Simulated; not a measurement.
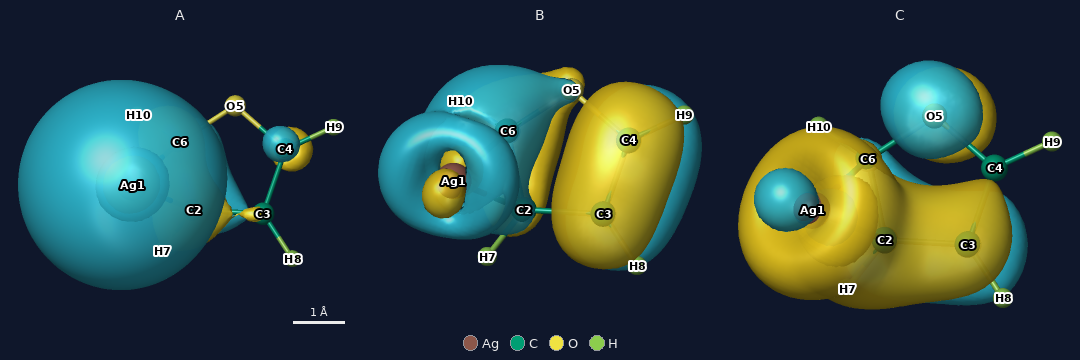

The picture shows: C4H4AgO (charge +1). Three frontier orbitals at ±0.08 Å⁻³ᐟ² (yellow and cyan are the two phases), in no order.

Geometry: PBE0-D4/def2-TZVP; core potentials replace the inner electrons of Ag.

Level of theory: RKS PBE0-D4/def2-TZVPPD.

Input

```
crystal:
  periodic: [false, false, false]
  atoms:
    - {symbol: Ag, position_ang: [0.110317, -2.090687, -1.212378]}
    - {symbol: C, position_ang: [-0.860294, -0.344048, -0.002343]}
    - {symbol: C, position_ang: [-0.395244, 0.888914, -0.565775]}
    - {symbol: C, position_ang: [0.830435, 1.099140, -0.033391]}
    - {symbol: O, position_ang: [1.177519, 0.091508, 0.799992]}
    - {symbol: C, position_ang: [0.167257, -0.787413, 0.829573]}
    - {symbol: H, position_ang: [-1.872114, -0.730194, -0.016120]}
    - {symbol: H, position_ang: [-0.924971, 1.535117, -1.246960]}
    - {symbol: H, position_ang: [1.561280, 1.883296, -0.151701]}
    - {symbol: H, position_ang: [0.205814, -1.545634, 1.599003]}
basis:
  gaussian: {orbitals: "def2-TZVPPD.json"}
total_charge: 1
hamiltonian: {xc: pbe0, dispersion: d4}
output: {orbitals: {seedname: orbitals}}
```

Run with:

```sh
dft run in.yaml --threads 2 --pin off --events-out ev --progress --plain --max-ram 22528MiB --backend cuda --devices 0, --max-vram 18GiB
```

Which picture is the HOMO−1, the HOMO and the LUMO?

C is the HOMO−1 (−13.45 eV). Its weight (Hirshfeld) is mainly on Ag1 (about 25 %), C2 (about 25 %), O5 (about 20 %), C3 (about 15 %) and C6 (about 5 %). B is the HOMO (−12.07 eV). It lies mainly on C4 (about 30 %), C3 (about 25 %), C6 (about 20 %), Ag1 (about 10 %) and C2 (about 5 %). A is the LUMO (−7.58 eV). It lies mainly on Ag1 (about 85 %).

What is the HOMO–LUMO gap?

4.49 eV between the orbital energies.

Time and hardware: the PBE0-D4/def2-TZVPPD run behind this (10 atoms in its input) took 3.1 s of wall time on one NVIDIA H100 GPU, with 2 threads of AMD EPYC 7R13. The host and GPU were shared, and the program was a development build.
